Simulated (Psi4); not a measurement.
# Run report: Si2H4SCl, single-point calculation

System: Si2H4SCl, multiplicity 2.
Method: HF/6-311+G**, UHF (Psi4 1.11).

The geometry comes from this level: PBE0-D4/def2-TZVP.

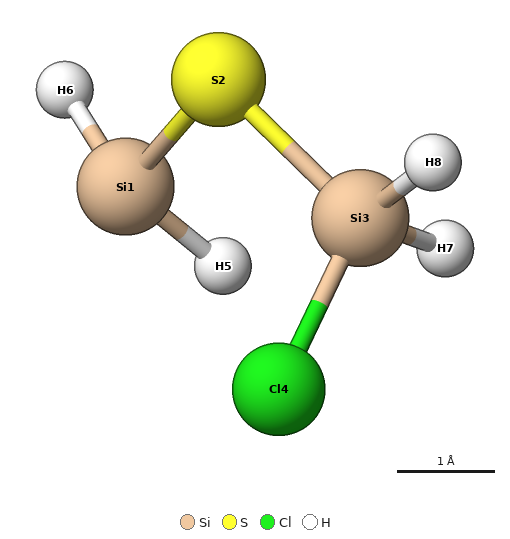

**Figure 1.** The structure as given in the input (ball-and-stick view, seen at a tilt; atoms are numbered from 1 in the order of the input).

## Input file (job.in)
```
memory 1600 mb

molecule geom {
  0 2
  Si    -0.830000     1.647200     0.145600
  S      0.976900     0.723000     0.822600
  Si     0.614000    -1.237900     0.096600
  Cl    -1.107300    -2.038700     0.879200
  H     -1.242500     1.052400    -1.158400
  H     -0.531700     3.098400     0.001500
  H      0.452700    -1.236900    -1.373300
  H      1.760100    -2.064600     0.530300
  symmetry c1
}

set basis 6-311+G**
set reference uhf
set scf_type df
set guess sapgau

e = energy("hf")
```

Launch command:
```bash
psi4 -n 1 job.in job.out
```

## The program's output
```
Psi4 1.11 release

   => Loading Basis Set <=

    Name: 6-311+G**
    Role: ORBITAL
    Keyword: BASIS

         ---------------------------------------------------------
                                   SCF
                              UHF Reference
                        1 Threads,   1525 MiB Core
         ---------------------------------------------------------

  ==> Geometry <==

    Molecular point group: c1
    Full point group: C1

    Geometry (in Angstrom), charge = 0, multiplicity = 2:

       Center              X                  Y                   Z               Mass
    ------------   -----------------  -----------------  -----------------  -----------------
         SI          -0.726881093148     1.929791974049    -0.341339364905    27.976926534650
         S            1.080018906852     1.005591974049     0.335660635095    31.972071174400
         SI           0.717118906852    -0.955308025951    -0.390339364905    27.976926534650
         CL          -1.004181093148    -1.756108025951     0.392260635095    34.968852682000
         H           -1.139381093148     1.334991974049    -1.645339364905     1.007825032230
         H           -0.428581093148     3.380991974049    -0.485439364905     1.007825032230
         H            0.555818906852    -0.954308025951    -1.860239364905     1.007825032230
         H            1.863218906852    -1.782008025951     0.043360635095     1.007825032230

  Running in c1 symmetry.

  Rotational constants: A =      0.13733  B =      0.05344  C =      0.04252 [cm^-1]
  Rotational constants: A =   4117.17105  B =   1602.05921  C =   1274.83419 [MHz]
  Nuclear repulsion =  330.233277167584390

  Charge       = 0
  Multiplicity = 2
  Electrons    = 65
  Nalpha       = 33
  Nbeta        = 32

  ==> Algorithm <==

  SCF Algorithm Type is DF.
  DIIS enabled.
  MOM disabled.
  Fractional occupation disabled.
  Guess Type is SAPGAU.
  Energy threshold   = 1.00e-06
  Density threshold  = 1.00e-06
  Integral threshold = 1.00e-12

  ==> Primary Basis <==

  Basis Set: 6-311+G**
    Blend: 6-311+G**
    Number of shells: 72
    Number of basis functions: 144
    Number of Cartesian functions: 148
    Spherical Harmonics?: true
    Max angular momentum: 2

   => Loading Basis Set <=

    Name: (6-311+G** AUX)
    Role: JKFIT
    Keyword: DF_BASIS_SCF

   => Loading Basis Set <=

    Name: SAP_HELFEM_LARGE
    Role: ORBITAL
    Keyword: SAPGAU_BASIS

  ==> Integral Setup <==

  DFHelper Memory: AOs need 0.108 GiB; user supplied 1.118 GiB.
  SCF_SUBTYPE=INCORE selected. In-core MEM_DF algorithm will be used.
  Using in-core AOs.

  ==> MemDFJK: Density-Fitted J/K Matrices <==

    J tasked:                   Yes
    K tasked:                   Yes
    wK tasked:                   No
    Memory [MiB]:              1144
    Algorithm:                 Core
    Schwarz Cutoff:           1E-12
    Mask sparsity (%):       7.8897
    Fitting Condition:        1E-10

   => Auxiliary Basis Set <=

  Basis Set: (6-311+G** AUX)
    Blend: HEAVY-AUG-CC-PVTZ-JKFIT
    Number of shells: 208
    Number of basis functions: 704
    Number of Cartesian functions: 860
    Spherical Harmonics?: true
    Max angular momentum: 4

  Minimum eigenvalue in the overlap matrix is 7.4102986845E-04.
  Reciprocal condition number of the overlap matrix is 8.9098467937E-05.
    Using symmetric orthogonalization.

  ==> Pre-Iterations <==

   -------------------------------------------------------
    Irrep   Nso     Nmo     Nalpha   Nbeta   Ndocc  Nsocc
   -------------------------------------------------------
     A        144     144      33      32      32       1
   -------------------------------------------------------
    Total     144     144      33      32      32       1
   -------------------------------------------------------

  ==> Iterations <==

                           Total Energy        Delta E     RMS |[F,P]|

   @DF-UHF iter   1: -1436.68275887798995   -1.43668e+03   1.06751e-02 ADIIS/DIIS
   @DF-UHF iter   2: -1437.22045756847911   -5.37699e-01   2.79007e-03 ADIIS/DIIS
   @DF-UHF iter   3: -1437.30347931096412   -8.30217e-02   7.59887e-04 ADIIS/DIIS
   @DF-UHF iter   4: -1437.31029159609920   -6.81229e-03   1.28874e-04 ADIIS/DIIS
   @DF-UHF iter   5: -1437.31084383461780   -5.52239e-04   5.27589e-05 DIIS
   @DF-UHF iter   6: -1437.31096371447575   -1.19880e-04   2.05088e-05 DIIS
   @DF-UHF iter   7: -1437.31098934001125   -2.56255e-05   8.34786e-06 DIIS
   @DF-UHF iter   8: -1437.31099404663519   -4.70662e-06   2.76046e-06 DIIS
   @DF-UHF iter   9: -1437.31099454703963   -5.00404e-07   9.81469e-07 DIIS
  Energy and wave function converged.

  ==> Post-Iterations <==

   @Spin Contamination Metric:   4.012795664E-03
   @S^2 Expected:                7.500000000E-01
   @S^2 Observed:                7.540127957E-01
   @S   Expected:                5.000000000E-01
   @S   Observed:                5.000000000E-01

    Orbital Energies [Eh]
    ---------------------

    Alpha Occupied:

       1A   -104.836966     2A    -91.957190     3A    -68.855922
       4A    -68.824521     5A    -10.564940     6A     -8.962819
       7A     -8.032977     8A     -8.030584     9A     -8.030477
      10A     -6.645300    11A     -6.644169    12A     -6.642835
      13A     -6.197700    14A     -6.170261    15A     -4.305316
      16A     -4.304536    17A     -4.303743    18A     -4.282700
      19A     -4.273982    20A     -4.273107    21A     -1.112386
      22A     -0.986639    23A     -0.739960    24A     -0.699854
      25A     -0.556686    26A     -0.549327    27A     -0.535035
      28A     -0.494404    29A     -0.479638    30A     -0.463801
      31A     -0.441697    32A     -0.420377    33A     -0.331058

    Alpha Virtual:

      34A      0.054707    35A      0.058561    36A      0.062914
      37A      0.067464    38A      0.083839    39A      0.087463
      40A      0.091225    41A      0.115307    42A      0.120084
      43A      0.128919    44A      0.132956    45A      0.137003
      46A      0.147585    47A      0.152170    48A      0.164990
      49A      0.168586    50A      0.175218    51A      0.180753
      52A      0.193951    53A      0.206349    54A      0.223209
      55A      0.243255    56A      0.275142    57A      0.326789
      58A      0.357460    59A      0.361430    60A      0.368295
      61A      0.376881    62A      0.385674    63A      0.445047
      64A      0.464130    65A      0.477399    66A      0.516513
      67A      0.527452    68A      0.529411    69A      0.553220
      70A      0.575608    71A      0.606224    72A      0.626979
      73A      0.646969    74A      0.668175    75A      0.693297
      76A      0.718488    77A      0.750241    78A      0.796383
      79A      0.849121    80A      0.874617    81A      0.918213
      82A      0.933715    83A      0.968868    84A      1.034584
      85A      1.044734    86A      1.093245    87A      1.113585
      88A      1.130279    89A      1.149493    90A      1.159323
      91A      1.185589    92A      1.188804    93A      1.240218
      94A      1.346742    95A      1.377756    96A      1.414624
      97A      1.436313    98A      1.462891    99A      1.474494
     100A      1.525542   101A      1.587731   102A      1.600301
     103A      1.640490   104A      1.655523   105A      1.702401
     106A      1.706084   107A      1.751877   108A      1.812809
     109A      1.852251   110A      1.876415   111A      2.020133
     112A      2.133846   113A      2.192486   114A      2.236982
     115A      2.251823   116A      2.389739   117A      2.404433
     118A      2.637681   119A      2.649879   120A      2.769517
     121A      2.917719   122A      2.930874   123A      2.963432
     124A      2.988737   125A      6.022468   126A      6.068306
     127A      8.433303   128A     10.400255   129A     12.164365
     130A     12.190024   131A     12.208919   132A     12.243306
     133A     12.258924   134A     12.314235   135A     18.411969
     136A     18.492803   137A     18.531832   138A     26.746242
     139A     26.778821   140A     27.093447   141A    143.805290
     142A    143.855381   143A    192.304178   144A    219.261451

    Beta Occupied:

       1A   -104.836939     2A    -91.956290     3A    -68.855931
       4A    -68.817866     5A    -10.564915     6A     -8.961891
       7A     -8.032905     8A     -8.030536     9A     -8.030450
      10A     -6.643985    11A     -6.643371    12A     -6.640445
      13A     -6.197714    14A     -6.160960    15A     -4.305337
      16A     -4.304562    17A     -4.303724    18A     -4.269854
      19A     -4.269096    20A     -4.259958    21A     -1.112095
      22A     -0.978484    23A     -0.726234    24A     -0.670521
      25A     -0.553973    26A     -0.546972    27A     -0.529596
      28A     -0.487627    29A     -0.470818    30A     -0.459080
      31A     -0.436883    32A     -0.395528

    Beta Virtual:

      33A      0.021858    34A      0.058708    35A      0.059657
      36A      0.064772    37A      0.068543    38A      0.087245
      39A      0.088622    40A      0.106658    41A      0.119661
      42A      0.121996    43A      0.132106    44A      0.136813
      45A      0.143455    46A      0.157449    47A      0.158479
      48A      0.170825    49A      0.172109    50A      0.181634
      51A      0.190824    52A      0.197796    53A      0.211532
      54A      0.229543    55A      0.246960    56A      0.280170
      57A      0.330827    58A      0.360150    59A      0.363140
      60A      0.373112    61A      0.385373    62A      0.415147
      63A      0.452177    64A      0.467940    65A      0.483693
      66A      0.523410    67A      0.528497    68A      0.541573
      69A      0.555766    70A      0.580611    71A      0.610226
      72A      0.633428    73A      0.656814    74A      0.687297
      75A      0.706015    76A      0.722521    77A      0.770534
      78A      0.818707    79A      0.859774    80A      0.898105
      81A      0.928182    82A      0.945885    83A      0.978800
      84A      1.039945    85A      1.050518    86A      1.096995
      87A      1.129383    88A      1.135823    89A      1.150314
      90A      1.159992    91A      1.186456    92A      1.189505
      93A      1.241560    94A      1.352840    95A      1.379700
      96A      1.427330    97A      1.458114    98A      1.470834
      99A      1.480793   100A      1.532572   101A      1.591825
     102A      1.608410   103A      1.641626   104A      1.658672
     105A      1.704321   106A      1.712989   107A      1.759599
     108A      1.813905   109A      1.858674   110A      1.877232
     111A      2.025452   112A      2.135998   113A      2.195463
     114A      2.241574   115A      2.252327   116A      2.395561
     117A      2.404508   118A      2.637754   119A      2.650103
     120A      2.769672   121A      2.922979   122A      2.935060
     123A      2.964031   124A      2.989996   125A      6.035221
     126A      6.068414   127A      8.434793   128A     10.400299
     129A     12.176836   130A     12.196568   131A     12.208976
     132A     12.245623   133A     12.259973   134A     12.316290
     135A     18.414467   136A     18.493470   137A     18.532676
     138A     26.746259   139A     26.778872   140A     27.093487
     141A    143.810509   142A    143.855446   143A    192.304719
     144A    219.261464

    Final Occupation by Irrep:
              A
    DOCC [    32 ]
    SOCC [     1 ]
    NA   [    33 ]
    NB   [    32 ]

  @DF-UHF Final Energy: -1437.31099454703963

   => Energetics <=

    Nuclear Repulsion Energy =            330.2332771675843901
    One-Electron Energy =               -2647.6833592349330502
    Two-Electron Energy =                 880.1390875203090900
    Total Energy =                      -1437.3109945470396269

  UHF NO Occupations:
  HONO-2 :   31  A 1.9996835
  HONO-1 :   32  A 1.9985485
  HONO-0 :   33  A 1.0000000
  LUNO+0 :   34  A 0.0014515
  LUNO+1 :   35  A 0.0003165
  LUNO+2 :   36  A 0.0001192
  LUNO+3 :   37  A 0.0000807

Computation Completed

Properties will be evaluated at   0.000000,   0.000000,   0.000000 [a0]

Properties computed using the SCF density matrix

 Multipole Moments:

 ------------------------------------------------------------------------------------
     Multipole            Electronic (a.u.)      Nuclear  (a.u.)        Total (a.u.)
 ------------------------------------------------------------------------------------

 L = 1.  Multiply by 2.5417464519 to convert [e a0] to [Debye]
 Dipole X            :         -1.7293184            1.7454057            0.0160873
 Dipole Y            :         -3.3490271            3.5112591            0.1622320
 Dipole Z            :          3.6004662           -4.0669906           -0.4665243
 Magnitude           :                                                    0.4941892

 ------------------------------------------------------------------------------------

	total time  =          4 seconds =       0.07 minutes

    Psi4 run time: 0:00:03.87
```

## Results in brief

| quantity | value |
| --- | --- |
| outcome | converged |
| total energy | −1437.310995 hartree |
| basis functions | 144 |
| ⟨S²⟩ | 0.754 |
| dipole moment | 1.26 D |
| hardware | 1 thread of Intel Xeon @ 2.50GHz (Skylake/Cascade Lake), 192 GiB of memory available, shared host |
| wall time | 5.7 s |
| peak memory | 0.32 GiB |
